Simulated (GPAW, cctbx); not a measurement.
# How far are the atoms of MnI2 from free atoms?

Question: by how much does bonding change the X-ray structure factors of MnI2, how firmly does DFT give the change, and what does a routine refinement make of it?

The structure was built from the CdI2 structure type, with a starting volume within about 10 % of a database entry's, and then relaxed; it need not be the stable form. All numbers below are calculated.

**1. Find the equilibrium geometry**

The density hangs on the geometry, so cell and atoms are relaxed first, with the symmetry held. The cutoff is set higher than for the density because stress converges slowly with plane waves.

Settings: GPAW 26.7.0, PBE, 570 eV, 4×4×2 k-points (along the axes of the calculation cell), Fermi–Dirac width 0.05 eV, spin-polarised, BFGS to 0.03 eV/Å.

```text
cell
1.0
     4.318241334    0.000000000    0.000000000
    -2.159120667    3.739706695    0.000000000
     0.000000000    0.000000000    7.014473240
Mn I
1 2
Direct
0.000000000 0.000000000 0.000000000
0.333333333 0.666666667 0.250000000
0.666666667 0.333333333 0.750000000
```

```console
$ OMP_NUM_THREADS=1 gpaw python run.py > gpaw.log
```

```text
BFGS:    0      -13.756463        0.729389
BFGS:    1      -13.788668        0.656258
BFGS:    2      -13.898943        0.300127
BFGS:    3      -13.903795        0.125320
...
BFGS:   13      -13.925579        0.089688
BFGS:   14      -13.927428        0.040863
BFGS:   15      -13.927966        0.012306
cell  4.1842 4.1842 7.6964  90.00 90.00 120.00
volume 116.694 A^3, largest force 0.001 eV/A, largest stress 0.05 GPa
```

After 15 steps the volume has changed by +3.0 % and the energy by -0.172 eV; the largest stress left is 0.05 GPa. It took 11 min on 1 core of Intel(R) Xeon(R) Processor @ 2.80GHz (Skylake/Cascade Lake) (shared host), peak memory 0.32 GiB.

Relaxed structure: P-3m1 (no. 164), a = 4.1842 Å, b = 4.1842 Å, c = 7.6964 Å, α = 90.00°, β = 90.00°, γ = 120.00°.

| atom | mult. | x | y | z |
| --- | --- | --- | --- | --- |
| I1 | 2 | 1/3 | 2/3 | 0.2135 |
| Mn1 | 1 | 0 | 0 | 0 |

**2. Density and charge transfer**

X-rays see the whole electron density, so the PAW density is rebuilt with its core regions. Subtracting spherical free atoms from the same code cancels the cores and leaves the deformation density Δρ, the part due to bonding.

Settings: PBE, 450 eV, 5×5×3 k-points (along the axes of the calculation cell), Fermi–Dirac width 0.05 eV, spin-polarised; primitive cell of 3 atoms.

```console
$ OMP_NUM_THREADS=1 gpaw python run.py > gpaw.log
```

```text
|iter:   1|       0s |  -13.882086 | -0.09 |       |  +4.0024|
|iter:   2|       5s |  -13.838514 | -1.96 | -1.11 |  +4.0519|
|iter:   3|      10s |  -13.943870 | -2.32 | -1.14 |  +4.5860|
...
|iter:   8|      32s |  -13.940483c| -6.02 | -3.68 |  +4.9999|
|iter:   9|      36s |  -13.940483c| -6.70 | -4.35c|  +5.0000|
|iter:  10|      40s |  -13.940483c| -7.46c| -4.90c|  +5.0000|
```

```text
grid (42, 42, 80)  electrons 131.000  moved by bonding 0.483 e
deformation density beyond 0.5 A of the nuclei: max 0.235, min -0.058 e/A^3
atom        x       y       z   Voronoi charge  moment
I 1    0.3333  0.6667  0.2135     -0.073       0.08
I 2    0.6667  0.3333  0.7865     -0.073       0.08
Mn3    0.0000  0.0000  0.0000      0.147       4.28
mean inner potential of superposed free atoms 11.862 V
total magnetic moment 5.000 muB
```

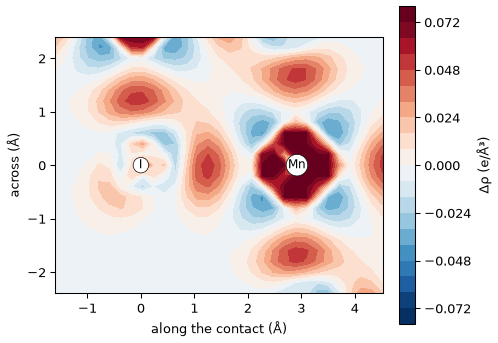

Deformation density in a plane through the shortest contact of the I atom at the origin; red gains electrons, blue loses them.

I gains most (-0.07 e) and Mn loses most (+0.15 e), as electronegativity suggests. Such charges fall far short of formal ones, since overlapping free atoms already put density on their neighbours. Along the shortest contact from the I atom at the map's origin, I–Mn at 2.92 Å, Δρ is +0.04 e/Å³ at the midpoint; the highest value on the line, +0.25, lies at the edge of the range, 0.5 Å from Mn, and is an atomic rather than a bond feature: little piles up between the atoms. Point values carry grid noise of about 0.01 e/Å³. The cell's moment is 5.00 μB; the largest inside an atomic sphere is 4.28 μB. The run needed 10 iterations, 53 s.

**3. From the density to structure factors**

The Fourier components of Δρ, added to those of the free atoms, give the static X-ray structure factors; the Mott–Bethe relation turns them into the Fourier components V of the potential that fast electrons feel.

```text
static structure factors of the conventional cell: F in electrons, V (Mott-Bethe) in volts
   h  k  l      d  |F| table  |F| free   |F| DFT   change   |V| free  |V| DFT  change %
   0  0  1  7.6964    47.104    47.137    47.173    0.036     4.515    4.432     -1.8
   0  0  2  3.8482    62.995    63.025    63.040    0.015     4.093    4.084     -0.2
   1  0  0  3.6236    25.346    25.371    25.389    0.018     1.356    1.347     -0.7
   1  0  1  3.2784    66.471    66.542    66.618    0.076     4.178    4.146     -0.8
   1  0 -1  3.2784    87.126    87.141    87.270    0.129     6.425    6.371     -0.8
   1  0  2  2.6381    24.987    24.919    24.918   -0.001     1.913    1.913      0.0
   1  0 -2  2.6381    90.917    90.893    90.999    0.105     6.083    6.054     -0.5
   0  0  3  2.5655    34.962    35.077    35.108    0.031     1.858    1.850     -0.4
   1  0  3  2.0938    96.596    96.552    96.549   -0.003     5.688    5.688      0.0
   1  0 -3  2.0938    10.411    10.527    10.412   -0.115     0.308    0.328      6.4
   1  1  0  2.0921    97.638    97.594    97.601    0.007     5.743    5.742     -0.0
   1  1  1  2.0188    35.369    35.284    35.305    0.020     2.208    2.205     -0.1
   0  0  4  1.9241    64.246    64.180    64.150   -0.029     3.683    3.687      0.1
   1  1  2  1.8380    51.705    51.820    51.700   -0.120     2.421    2.437      0.7
```

The largest X-ray change is +0.13 e on 1 0 -1, 0.1 % of |F|. For electrons V goes as (Z − F)/g², so a change of F counts against Z − F, which is small at low angle and wherever the atoms' terms cancel: |V| of 1 0 -3 moves by +6.4 % (0.31 to 0.33 V) against -1.1 % in |F|. The last three rows still change by up to 0.12 e; the table stops while the angles are still low. The tabulated Hartree–Fock atoms differ from the free DFT atoms by up to 0.12 e, so the choice of reference atom matters too.

**4. How cheap can the run be?**

Cutoff and k-mesh: one is changed at a time, to find what the result needs.

```csv
run,ΔF 1 0 -1 (e),ΔF 1 0 -3 (e),ΔF 1 0 -2 (e),q(I) (e),moved (e),time
450 eV 5×5×3,+0.129,-0.115,+0.105,-0.073,0.483,53 s
250 eV 5×5×3,+0.127,-0.113,+0.103,-0.074,0.476,23 s
350 eV 5×5×3,+0.129,-0.114,+0.104,-0.073,0.481,29 s
750 eV 5×5×3,+0.129,-0.115,+0.105,-0.074,0.484,94 s
450 eV 2×2×1,+0.180,-0.113,+0.148,-0.090,0.571,22 s
450 eV 4×4×2,+0.131,-0.115,+0.107,-0.074,0.487,39 s
```

Within 0.01 e of the base on all three: 250 eV 5×5×3, 350 eV 5×5×3, 450 eV 4×4×2 and 750 eV 5×5×3; the cheapest takes 0.44 of the base's time. The largest error, 0.051 e, comes with 450 eV 2×2×1. The moved charge is off by up to 18 % among these runs. Times are from shared hosts.

**5. What a spherical-atom refinement makes of it**

Routine crystallography fits spherical atoms. To see the bias, intensities are simulated from tabulated atoms plus the DFT change ΔF, so that bonding alone can misfit (7682 reflections of the full sphere, merged to the counts below, to 0.4 Å, 1 % proportional noise plus counting noise, assumed isotropic U as listed, Δρ smeared by the mean U) and refined with cctbx over different ranges.

```csv
range,data,R1,GooF,U I1 (true 0.0031),U Mn1 (true 0.004),largest shift (Å),"Δρ max, min (e/Å³)"
all data,788,0.0032,0.99,0.0031,0.0040,0.0000,"0.35, -0.34"
"low resolution, d > 0.84",104,0.0029,1.19,0.0031,0.0039,0.0001,"0.13, -0.11"
"high order, d < 0.75",646,0.0033,0.95,0.0031,0.0040,0.0000,"0.28, -0.25"
"occupancies free, d > 0.7",163,0.0028,1.08,0.0031,0.0042,0.0001,"0.20, -0.16"
```

With all data GooF is 0.99, so at this noise the bonding hardly shows; the top residual peak lies 2.48 Å from I and 2.48 Å from I. No U is off by more than 3 s.u. at low resolution. With I1 held at 1 and the scale free, the other occupancies refine to Mn1 1.006(0.002), on sites that are all full: they absorb part of the misfit, and only ratios to the fixed site mean anything.

**6. Answer**

Bonding moves 0.48 e in the primitive cell of MnI2 and changes the structure factors of the conventional cell in the table above by at most 0.13 e (1 0 -1, 0.1 %), and among reflections above 2 % of the strongest by up to 1.1 % (1 0 -3). The shortest bond, I–Mn, has Δρ = +0.04 e/Å³ at its midpoint. Within 0.01 e of the base on all three: 250 eV 5×5×3, 350 eV 5×5×3, 450 eV 4×4×2 and 750 eV 5×5×3; the cheapest takes 0.44 of the base's time. The largest error, 0.051 e, comes with 450 eV 2×2×1. The moved charge is off by up to 18 % among these runs. With all data GooF is 0.99, so at this noise the bonding hardly shows. Limits: static density, frozen cores, no spin–orbit coupling; a ferromagnetic start is the only order tried, and the real ground state may be antiferromagnetic or insulating.

[Outputs are excerpts: Python notices, other lines and further rows are left out; steps that failed or that the build refused (PBEsol, TPSS) are not shown.]

[Logs are printed without paths, hosts, clocks, repeated set-up lines and the standing remarks that a program may print on its own settings, such as how far it seeks lower states.]
